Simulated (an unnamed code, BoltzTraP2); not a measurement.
## Strain and the band edges of ZrC (invented, zincblende type)

What does a small strain do to the gap and valleys of ZrC (invented, zincblende type)? The cell was relaxed beforehand at this level; its volume lies 28.1 % under that of the starting entry.

Calculated with the unnamed code; DFT PBE, scalar-relativistic, plane waves, PAW.

### 1. Set-up

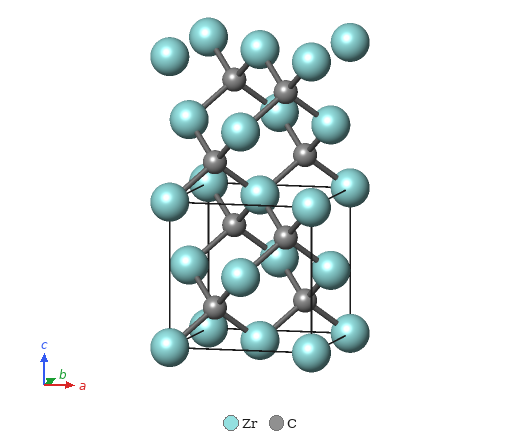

Start, viewed slightly off an axis; zirconium light teal, carbon grey. 1×1×2 cells are drawn. This picture shows the conventional cell, with its axes. Bonds to atoms that aren't drawn are left out. Some periodic images of atoms are drawn too.

### 2. Tighter thresholds

The runs that follow take small differences, which need a base closer to rest than an ordinary relaxation gives.

Input file input.yaml:

```yaml
crystal:
  lattice:
    - [0.0, 2.5452753971, 2.5452753971]
    - [2.5452753971, 0.0, 2.5452753971]
    - [2.5452753971, 2.5452753971, 0.0]
  atoms:
    - { symbol: Zr, position: [0.0, 0.0, 0.0] }
    - { symbol: C, position: [0.75, 0.75, 0.75] }
kpoints:
  mp_grid: { grid: [12, 12, 12] }
hamiltonian:
  xc: pbe
scf:
  occupations: { method: fixed }
output:
  forces: true
  stress: true
  eigenvalues: true
relax:
  adjacent_minimum: "off"
  f_tol: 0.001
  max_steps: 60
  cell: { stress_tol: 0.01 }
```

Started as:

```console
dft run input.yaml --threads 2 --pin off --max-ram 5120MiB --backend cpu --events-out ev --progress --plain --runs-dir out
```

Numbers of over 12 decimals in the logs are rounded to 6 here.

The log of the run:

```text
Engine: dft, aarch64-unknown-linux-gnu
Pseudopotentials: kind: paw
Pseudopotential: Zr, paw, valence charge 12, recommended cutoff 420 eV (normal), Zr.paw
Pseudopotential: C, paw, valence charge 4, recommended cutoff 420 eV (normal), C.paw
Functional definition: PBE
  parameter kappa = 0.804
  parameter beta = 0.066725
  exchange = pbe_x(kappa = kappa, mu = beta*pi^2/3)
[...]
--- Relaxed structure (1 steps of the walk, 1 accepted, 1 SCFs on fresh bases) ---
  F+E_penalty+E_count = -4435.26002467 eV   max|allowed force component| = 4.071e-16 eV/Å   (the final SCF, on the basis selected at the relaxed cell)
  cell:  # Å, volume = 32.9788 Å³
    - [0.0, 2.5452753971, 2.5452753971]
    - [2.5452753971, 0.0, 2.5452753971]
    - [2.5452753971, 2.5452753971, 0.0]
  atoms:
    - { symbol: Zr, position: [0.0, 0.0, 0.0] }
    - { symbol: C, position: [0.75, 0.75, 0.75] }
[key lines of the parts left out:]
SCF converged after 6 iterations
Free energy (F): -4435.260025 eV
Fermi energy:    10.705995 eV
P = ⅓ Tr σ = 0.0012 GPa (0.012 kbar)
```

Wall time 3.1 s (2 threads of Arm Neoverse V2, shared host); peak memory 0.33 GiB; 6 s of CPU time.

Little changed from the start: no atom moved by 0.005 Å and no cell edge by 0.1 %.

Numbers from this step:

| Quantity | Value |
| --- | --- |
| free energy | -4435.2600 eV |
| pressure | 0.001236 GPa |
| energy per atom | -2217.6300 eV |
| volume per atom | 16.49 Å³ |
| VBM k | 0, -0.5, -0.5 |
| CBM k | 0, 0.4167, -0.4167 |
| gap on the ground-state mesh | 0.4901 eV |
| direct gap on the ground-state mesh | 0.5686 eV |

### 3. Curvature at the band edges

Central differences along 13 directions give the curvature at each extremum. Two step lengths are used, which the caption names.

input.yaml, the sections that differ from step 2:

```yaml
scf:
  occupations: { method: gaussian, width: 0.01 }
  n_extra_bands: 8
output:
  eigenvalues: true
  eigenstates:
    kpoints:
      - [0.0, 0.407019189, -0.407019189]
      - [0.0, 0.410259934, -0.403778444]
      - [0.003240745, 0.407019189, -0.403778444]
      - [0.003240745, 0.410259934, -0.407019189]
      - [0.002291553, 0.409310742, -0.402436083]
      - [-0.002291553, 0.409310742, -0.407019189]
      - [0.002291553, 0.411602295, -0.404727636]
      - [-0.002291553, 0.407019189, -0.404727636]
      [... 204 more points cut here ...]
checkpoint:
  read: start.run
  write: ck
  compress: false
  write_wavefunctions: false
  write_every: 100000
# crystal, kpoints, hamiltonian: as in step 2
# relax: removed
```

The log of the run:

```text
Warning: checkpoint.read: basis.xc_grid differs: saved 2, current 1 (points along each axis for each point of the dense box; where the key is left out runs that use forces, runs that use the stress, dielectric runs by a finite field, finite-displacement phonons, runs of phonons.displacement_patterns under a GGA or a meta-GGA, phonons by method: dfpt, dielectric runs by the response, runs on support functions, runs on [...]
[...]
--- Band table (eV; the first three rows and the last of 72) ---
  k-point 0: bands = [... 4 lower, 0.8564, 8.4210, 8.4210, 8.4210, 13.7611, 13.7611, 14.0466, 19.0833, ... 4 higher]
  k-point 1: bands = [... 4 lower, 0.9503, 8.3026, 8.4777, 8.4777, 13.6815, 13.6815, 14.3573, 18.8992, ... 4 higher]
  k-point 2: bands = [... 4 lower, 1.2025, 8.0707, 8.6245, 8.6245, 13.5398, 13.5398, 15.0778, 18.5340, ... 4 higher]
  k-point 71: bands = [... 4 lower, 2.5439, 8.0876, 9.3522, 10.6463, 11.2148, 13.7242, 15.2665, 16.4724, ... 4 higher]
[key lines of the parts left out:]
SCF converged after 6 iterations
Free energy (F): -4435.260030 eV
Fermi energy:    10.950955 eV
```

Run time: 4.6 s. Hardware: 2 threads; peak memory 0.32 GiB.

This step gave:

* gap: 0.4806 eV
* least direct gap at the extrema: 0.5627 eV

Principal masses from central differences at 0.008 and 0.03 1/Å; none where several bands meet, where no mass tensor could be fitted or where the gap at the point is too small for a parabola; further search points (duplicates, points on the flank of a listed extremum, points without a mass tensor) are left out. Band extrema:

| band | point | k1 | k2 | k3 | valleys in the zone | degeneracy | E - E_VBM (eV) | direct gap there (eV) | m1 (m_e) | m2 (m_e) | m3 (m_e) | DOS mass of one valley (m_e) | conductivity mass (m_e) | non-parabolicity (1/eV) |
| --- | --- | --- | --- | --- | --- | --- | --- | --- | --- | --- | --- | --- | --- | --- |
| conduction | (0.09,-0.56,-0.35) | 0.0888 | 0.4418 | -0.353 | 24 | 1 | 0.4806 | 0.5627 | 0.2 | 0.365 | 11.4 | 0.94 | 0.383 | - |
| conduction | Γ-X 0.83 | 0 | 0.4169 | 0.4169 | 6 | 1 | 0.6071 | 0.8614 | 0.473 | 0.473 | 1.78 | 0.735 | 0.626 | - |
| valence | X | 0 | -0.5 | -0.5 | 3 | 2 | 0 | 0.6352 | - | - | - | - | - | - |

The refined gap is 0.481 eV, 9 meV under the value on the ground-state mesh, which misses an extremum.

### 4. Strained cell: uniform, +0.5 %

Uniform scaling of the cell gives the volume potentials and the stiffness against it.

The cell differs from the one that the last finished run ended in (a 3.600 → 3.618 Å, b 3.600 → 3.618 Å, c 3.600 → 3.618 Å).

Input file input.yaml:

```yaml
crystal:
  lattice:
    - [0.0, 2.5580017741, 2.5580017741]
    - [2.5580017741, 0.0, 2.5580017741]
    - [2.5580017741, 2.5580017741, 0.0]
  atoms:
    - { symbol: Zr, position: [0.0, 0.0, 0.0] }
    - { symbol: C, position: [0.75, 0.75, 0.75] }
kpoints:
  mp_grid: { grid: [10, 10, 10] }
hamiltonian:
  xc: pbe
scf:
  occupations: { method: gaussian, width: 0.01 }
  n_extra_bands: 7
output:
  forces: true
  stress: true
  eigenvalues: true
  eigenstates:
    kpoints:
      - [0.0, -0.407019189, 0.407019189]
      - [-0.407019189, 0.0, 0.407019189]
      - [-0.407019189, 0.407019189, 0.0]
      - [-0.407019189, 0.185961622, -0.407019189]
      - [-0.407019189, -0.407019189, 0.185961622]
      - [0.185961622, -0.407019189, -0.407019189]
      - [-0.088805063, -0.44176808, 0.352963017]
      - [-0.44176808, -0.088805063, 0.352963017]
      - [-0.088805063, 0.352963017, -0.44176808]
      - [-0.44176808, 0.352963017, -0.088805063]
      - [0.352963017, -0.088805063, -0.44176808]
      - [0.352963017, -0.44176808, -0.088805063]
      - [0.0, 0.416898912, 0.416898912]
      - [0.416898912, 0.0, 0.416898912]
      - [0.416898912, 0.416898912, 0.0]
      - [0.0, 0.5, 0.5]
      - [0.5, 0.0, 0.5]
      - [0.5, 0.5, 0.0]
  write_potential: true
  volumetric_format: npy
```

The log of the run:

```text
[...]
Crystal: 2 atoms, lattice volume = 33.476 Å³
Basis set: ecut = 420 eV, 645 PW (Γ), exchange–correlation on 50×50×50 points (8 copies of the dense FFT grid, shifted against one another)
Bands: 15, of which v1, the nominal top of the filled ones, is band 8 counted from 1 (7 counted from 0)
Symmetry: 24 space group operations
[...]
k-points: 47 of 1000 (time reversal used)
[...]
k-point 0: bands = [... 4 lower, 0.6955, 8.2594, 8.2594, 8.2594, 13.5166, 13.5166, 13.7912, 18.7814, ... 3 higher]
  k-point 1: bands = [... 4 lower, 0.8256, 8.0957, 8.3382, 8.3382, 13.4112, 13.4112, 14.2244, 18.5273, ... 3 higher]
  k-point 2: bands = [... 4 lower, 1.1582, 7.8308, 8.5284, 8.5284, 13.2717, 13.2717, 15.0964, 18.1235, ... 3 higher]
  k-point 46: bands = [... 4 lower, 2.3447, 7.7530, 9.3670, 10.4541, 11.0074, 13.5381, 14.9788, 16.1099, ... 3 higher]
[key lines of the parts left out:]
SCF converged after 6 iterations
Free energy (F): -4435.257001 eV
Fermi energy:    10.741938 eV
P = ⅓ Tr σ = -2.1348 GPa (-21.348 kbar)
```

The job ended after 2 s (2 threads; peak memory 0.34 GiB; 3.4 s of CPU time).

From the run's Fermi level; bands 1 to 8 are filled. Levels at the listed points:

| k1 | k2 | k3 | band 6 (eV) | band 7 (eV) | band 8 (eV) | band 9 (eV) | band 10 (eV) | band 11 (eV) |
| --- | --- | --- | --- | --- | --- | --- | --- | --- |
| 0 | -0.407 | 0.407 | -3.429 | -0.5751 | -0.5026 | 0.2442 | 3.478 | 3.737 |
| -0.407 | 0 | 0.407 | -3.429 | -0.5751 | -0.5026 | 0.2442 | 3.478 | 3.737 |
| -0.407 | 0.407 | 0 | -3.429 | -0.5751 | -0.5026 | 0.2442 | 3.478 | 3.737 |
| -0.407 | 0.186 | -0.407 | -3.429 | -0.5751 | -0.5026 | 0.2442 | 3.478 | 3.737 |
| -0.407 | -0.407 | 0.186 | -3.429 | -0.5751 | -0.5026 | 0.2442 | 3.478 | 3.737 |
| 0.186 | -0.407 | -0.407 | -3.429 | -0.5751 | -0.5026 | 0.2442 | 3.478 | 3.737 |
| -0.0888 | -0.4418 | 0.353 | -3.264 | -0.9771 | -0.3307 | 0.2419 | 3.11 | 4.011 |
| -0.4418 | -0.0888 | 0.353 | -3.264 | -0.9771 | -0.3307 | 0.2419 | 3.11 | 4.011 |
| -0.0888 | 0.353 | -0.4418 | -3.264 | -0.9771 | -0.3307 | 0.2419 | 3.11 | 4.011 |
| -0.4418 | 0.353 | -0.0888 | -3.264 | -0.9771 | -0.3307 | 0.2419 | 3.11 | 4.011 |
| 0.353 | -0.0888 | -0.4418 | -3.264 | -0.9771 | -0.3307 | 0.2419 | 3.11 | 4.011 |
| 0.353 | -0.4418 | -0.0888 | -3.264 | -0.9771 | -0.3307 | 0.2419 | 3.11 | 4.011 |
| 0 | 0.4169 | 0.4169 | -3.805 | -0.4988 | -0.4988 | 0.3656 | 4.023 | 4.724 |
| 0.4169 | 0 | 0.4169 | -3.805 | -0.4988 | -0.4988 | 0.3656 | 4.023 | 4.724 |
| 0.4169 | 0.4169 | 0 | -3.805 | -0.4988 | -0.4988 | 0.3656 | 4.023 | 4.724 |
| 0 | 0.5 | 0.5 | -3.822 | -0.2505 | -0.2505 | 0.3888 | 4.133 | 4.286 |
| 0.5 | 0 | 0.5 | -3.822 | -0.2505 | -0.2505 | 0.3888 | 4.133 | 4.286 |
| 0.5 | 0.5 | 0 | -3.822 | -0.2505 | -0.2505 | 0.3888 | 4.133 | 4.286 |

The pressure is -2.13 GPa.

The run ends at a pressure of -2.13 GPa.

### 5. Strained cell: uniform, -0.5 %

The same strain reversed: the difference of the two runs gives the linear term.

The cell differs from the one that the last finished run ended in (a 3.618 → 3.582 Å, b 3.618 → 3.582 Å, c 3.618 → 3.582 Å).

input.yaml: that of step 4 with these lines changed.

```diff
@@ -2,5 +2,5 @@
   lattice:
-    - [0.0, 2.5580017741, 2.5580017741]
-    - [2.5580017741, 0.0, 2.5580017741]
-    - [2.5580017741, 2.5580017741, 0.0]
+    - [0.0, 2.5325490201, 2.5325490201]
+    - [2.5325490201, 0.0, 2.5325490201]
+    - [2.5325490201, 2.5325490201, 0.0]
   atoms:
```

The log of the run:

```text
[...]
Crystal: 2 atoms, lattice volume = 32.487 Å³
Basis set: ecut = 420 eV, 609 PW (Γ), exchange–correlation on 48×48×48 points (8 copies of the dense FFT grid, shifted against one another)
Bands: 15, of which v1, the nominal top of the filled ones, is band 8 counted from 1 (7 counted from 0)
Symmetry: 24 space group operations
[...]
k-points: 47 of 1000 (time reversal used)
[...]
k-point 0: bands = [... 4 lower, 1.0188, 8.5835, 8.5835, 8.5835, 14.0087, 14.0087, 14.3048, 19.3877, ... 3 higher]
  k-point 1: bands = [... 4 lower, 1.1559, 8.4211, 8.6654, 8.6654, 13.8965, 13.8965, 14.7429, 19.1320, ... 3 higher]
  k-point 2: bands = [... 4 lower, 1.5050, 8.1626, 8.8630, 8.8630, 13.7481, 13.7481, 15.6188, 18.7516, ... 3 higher]
  k-point 46: bands = [... 4 lower, 2.7394, 8.0750, 9.7597, 10.8549, 11.4432, 14.0377, 15.5452, 16.7196, ... 3 higher]
[key lines of the parts left out:]
SCF converged after 6 iterations
Free energy (F): -4435.256912 eV
Fermi energy:    11.158567 eV
P = ⅓ Tr σ = 2.2622 GPa (22.622 kbar)
```

Elapsed: 1.5 s, on 2 threads; peak memory 0.34 GiB; 2.9 s of CPU time.

From the run's Fermi level; bands 1 to 8 are filled. Levels at the listed points:

```csv
k1,k2,k3,band 6 (eV),band 7 (eV),band 8 (eV),band 9 (eV),band 10 (eV),band 11 (eV)
0,-0.407,0.407,-3.539,-0.5795,-0.484,0.2323,3.584,3.863
-0.407,0,0.407,-3.539,-0.5795,-0.484,0.2323,3.584,3.863
-0.407,0.407,0,-3.539,-0.5795,-0.484,0.2323,3.584,3.863
-0.407,0.186,-0.407,-3.539,-0.5795,-0.484,0.2323,3.584,3.863
-0.407,-0.407,0.186,-3.539,-0.5795,-0.484,0.2323,3.584,3.863
0.186,-0.407,-0.407,-3.539,-0.5795,-0.484,0.2323,3.584,3.863
-0.0888,-0.4418,0.353,-3.368,-0.9879,-0.3208,0.2346,3.204,4.148
-0.4418,-0.0888,0.353,-3.368,-0.9879,-0.3208,0.2346,3.204,4.148
-0.0888,0.353,-0.4418,-3.368,-0.9879,-0.3208,0.2346,3.204,4.148
-0.4418,0.353,-0.0888,-3.368,-0.9879,-0.3208,0.2346,3.204,4.148
0.353,-0.0888,-0.4418,-3.368,-0.9879,-0.3208,0.2346,3.204,4.148
0.353,-0.4418,-0.0888,-3.368,-0.9879,-0.3208,0.2346,3.204,4.148
0,0.4169,0.4169,-3.927,-0.4969,-0.4969,0.3637,4.16,4.884
0.4169,0,0.4169,-3.927,-0.4969,-0.4969,0.3637,4.16,4.884
0.4169,0.4169,0,-3.927,-0.4969,-0.4969,0.3637,4.16,4.884
0,0.5,0.5,-3.947,-0.2365,-0.2365,0.3972,4.276,4.438
0.5,0,0.5,-3.947,-0.2365,-0.2365,0.3972,4.276,4.438
0.5,0.5,0,-3.947,-0.2365,-0.2365,0.3972,4.276,4.438
```

The pressure is 2.26 GPa.

The run ends at a pressure of 2.26 GPa.

### 6. Strained cell: along z, +0.5 %

A stretch along z lowers the symmetry: it can split degenerate edges and shift valleys on the z axis against those on x and y.

The cell differs from the one that the last finished run ended in (a 3.582 → 3.609 Å, b 3.582 → 3.609 Å, c 3.582 → 3.600 Å).

input.yaml: that of step 5 with these lines changed.

```diff
@@ -2,5 +2,5 @@
   lattice:
-    - [0.0, 2.5325490201, 2.5325490201]
-    - [2.5325490201, 0.0, 2.5325490201]
-    - [2.5325490201, 2.5325490201, 0.0]
+    - [0.0, 2.5452753971, 2.5580017741]
+    - [2.5452753971, 0.0, 2.5580017741]
+    - [2.5452753971, 2.5452753971, 0.0]
   atoms:
```

The log of the run:

```text
[...]
Crystal: 2 atoms, lattice volume = 33.144 Å³
Basis set: ecut = 420 eV, 645 PW (Γ), exchange–correlation on 50×50×50 points (8 copies of the dense FFT grid, shifted against one another)
Bands: 15, of which v1, the nominal top of the filled ones, is band 8 counted from 1 (7 counted from 0)
Symmetry: 8 space group operations
[...]
k-points: 102 of 1000 (time reversal used)
[...]
k-point 0: bands = [... 4 lower, 0.8016, 8.3570, 8.3711, 8.3711, 13.6529, 13.7035, 13.9623, 18.9353, ... 3 higher]
  k-point 1: bands = [... 4 lower, 0.9340, 8.2031, 8.4412, 8.4515, 13.5484, 13.5937, 14.3963, 18.7252, ... 3 higher]
  k-point 2: bands = [... 4 lower, 1.2721, 7.9401, 8.6318, 8.6460, 13.4125, 13.4452, 15.2692, 18.3306, ... 3 higher]
  k-point 101: bands = [... 4 lower, 2.4548, 7.0135, 10.6441, 10.6441, 11.2482, 15.0614, 15.1992, 15.7696, ... 3 higher]
[key lines of the parts left out:]
SCF converged after 6 iterations
Free energy (F): -4435.259884 eV
Fermi energy:    10.880902 eV
P = ⅓ Tr σ = -0.7285 GPa (-7.285 kbar)
```

Run time: 2.9 s. Hardware: 2 threads; peak memory 0.35 GiB.

From the run's Fermi level; bands 1 to 8 are filled. Levels at the listed points:

```csv
k1,k2,k3,band 6 (eV),band 7 (eV),band 8 (eV),band 9 (eV),band 10 (eV),band 11 (eV)
0,-0.407,0.407,-3.466,-0.584,-0.5007,0.2444,3.51,3.785
-0.407,0,0.407,-3.466,-0.584,-0.5007,0.2444,3.51,3.785
-0.407,0.407,0,-3.468,-0.5673,-0.494,0.2281,3.513,3.76
-0.407,0.186,-0.407,-3.466,-0.584,-0.5007,0.2444,3.51,3.785
-0.407,-0.407,0.186,-3.468,-0.5673,-0.494,0.2281,3.513,3.76
0.186,-0.407,-0.407,-3.466,-0.584,-0.5007,0.2444,3.51,3.785
-0.0888,-0.4418,0.353,-3.298,-0.9815,-0.324,0.237,3.139,4.039
-0.4418,-0.0888,0.353,-3.298,-0.9815,-0.324,0.237,3.139,4.039
-0.0888,0.353,-0.4418,-3.3,-0.9906,-0.3451,0.2507,3.145,4.08
-0.4418,0.353,-0.0888,-3.301,-0.9753,-0.3189,0.2263,3.133,4.044
0.353,-0.0888,-0.4418,-3.3,-0.9906,-0.3451,0.2507,3.145,4.08
0.353,-0.4418,-0.0888,-3.301,-0.9753,-0.3189,0.2263,3.133,4.044
0,0.4169,0.4169,-3.846,-0.5186,-0.4919,0.3735,4.063,4.787
0.4169,0,0.4169,-3.846,-0.5186,-0.4919,0.3735,4.063,4.787
0.4169,0.4169,0,-3.849,-0.4894,-0.4894,0.3426,4.071,4.755
0,0.5,0.5,-3.864,-0.2628,-0.2432,0.4009,4.17,4.351
0.5,0,0.5,-3.864,-0.2628,-0.2432,0.4009,4.17,4.351
0.5,0.5,0,-3.867,-0.2368,-0.2368,0.3673,4.181,4.318
```

At this level the gap is 0.47 eV on the k-mesh of the self-consistent run, which can miss the band edges.

### 7. Strained cell: along z, -0.5 %

The opposite sign, so that central differences cancel the even orders.

The cell differs from the one that the last finished run ended in (a 3.609 → 3.591 Å, b 3.609 → 3.591 Å, γ 59.8 → 60.2°).

input.yaml: that of step 6 with these lines changed.

```diff
@@ -2,4 +2,4 @@
   lattice:
-    - [0.0, 2.5452753971, 2.5580017741]
-    - [2.5452753971, 0.0, 2.5580017741]
+    - [0.0, 2.5452753971, 2.5325490201]
+    - [2.5452753971, 0.0, 2.5325490201]
     - [2.5452753971, 2.5452753971, 0.0]
```

The log of the run:

```text
[...]
Crystal: 2 atoms, lattice volume = 32.814 Å³
Basis set: ecut = 420 eV, 629 PW (Γ), exchange–correlation on 48×48×50 points (8 copies of the dense FFT grid, shifted against one another)
Bands: 15, of which v1, the nominal top of the filled ones, is band 8 counted from 1 (7 counted from 0)
Symmetry: 8 space group operations
[...]
k-points: 102 of 1000 (time reversal used)
[...]
k-point 0: bands = [... 4 lower, 0.9094, 8.4698, 8.4698, 8.4839, 13.8180, 13.8662, 14.1337, 19.1602, ... 3 higher]
  k-point 1: bands = [... 4 lower, 1.0441, 8.3116, 8.5501, 8.5608, 13.7104, 13.7552, 14.5692, 18.9271, ... 3 higher]
  k-point 2: bands = [... 4 lower, 1.3877, 8.0507, 8.7432, 8.7577, 13.5713, 13.6040, 15.4433, 18.5400, ... 3 higher]
  k-point 101: bands = [... 4 lower, 2.5764, 7.1158, 10.7661, 10.7661, 11.4352, 15.2451, 15.4207, 15.9643, ... 3 higher]
[key lines of the parts left out:]
SCF converged after 6 iterations
Free energy (F): -4435.259858 eV
Fermi energy:    11.023804 eV
P = ⅓ Tr σ = 0.7364 GPa (7.364 kbar)
```

Run time: 2.7 s. Hardware: 2 threads; peak memory 0.35 GiB; 5.3 s of CPU time.

From the run's Fermi level; bands 1 to 8 are filled. Levels at the listed points:

```
     k1       k2       k3  band 6 (eV)  band 7 (eV)  band 8 (eV)  band 9 (eV)  band 10 (eV)  band 11 (eV)
      0   -0.407    0.407       -3.508      -0.5787       -0.494       0.2255         3.543         3.806
 -0.407        0    0.407       -3.508      -0.5787       -0.494       0.2255         3.543         3.806
 -0.407    0.407        0       -3.506      -0.5945       -0.501        0.242         3.541         3.832
 -0.407    0.186   -0.407       -3.508      -0.5787       -0.494       0.2255         3.543         3.806
 -0.407   -0.407    0.186       -3.506      -0.5945       -0.501        0.242         3.541         3.832
  0.186   -0.407   -0.407       -3.508      -0.5787       -0.494       0.2255         3.543         3.806
-0.0888  -0.4418    0.353        -3.34      -0.9915      -0.3355       0.2326         3.167         4.111
-0.4418  -0.0888    0.353        -3.34      -0.9915      -0.3355       0.2326         3.167         4.111
-0.0888    0.353  -0.4418       -3.338      -0.9817      -0.3144       0.2187          3.16          4.07
-0.4418    0.353  -0.0888       -3.337      -0.9972      -0.3403       0.2433         3.173         4.107
  0.353  -0.0888  -0.4418       -3.338      -0.9817      -0.3144       0.2187          3.16          4.07
  0.353  -0.4418  -0.0888       -3.337      -0.9972      -0.3403       0.2433         3.173         4.107
      0   0.4169   0.4169       -3.893      -0.5117      -0.4846       0.3481         4.108         4.816
 0.4169        0   0.4169       -3.893      -0.5117      -0.4846       0.3481         4.108         4.816
 0.4169   0.4169        0        -3.89      -0.5137      -0.5137       0.3797         4.105         4.845
      0      0.5      0.5       -3.912      -0.2516      -0.2319        0.377         4.214         4.382
    0.5        0      0.5       -3.912      -0.2516      -0.2319        0.377         4.214         4.382
    0.5      0.5        0       -3.908      -0.2577      -0.2577       0.4114         4.221         4.397
```

The run ends at a pressure of 0.74 GPa.

[end of part 1 of 2]

[Launcher and loader lines and one remark on files are left out of these logs.]

[Logs are printed without paths, hosts, clocks, repeated set-up lines and the standing remarks that a program may print on its own settings, such as how far it seeks lower states.]

[Hosts, paths, dates, database ids (printed as entryN), source tags and the programs' standing remarks are cut or masked in the printed files.]
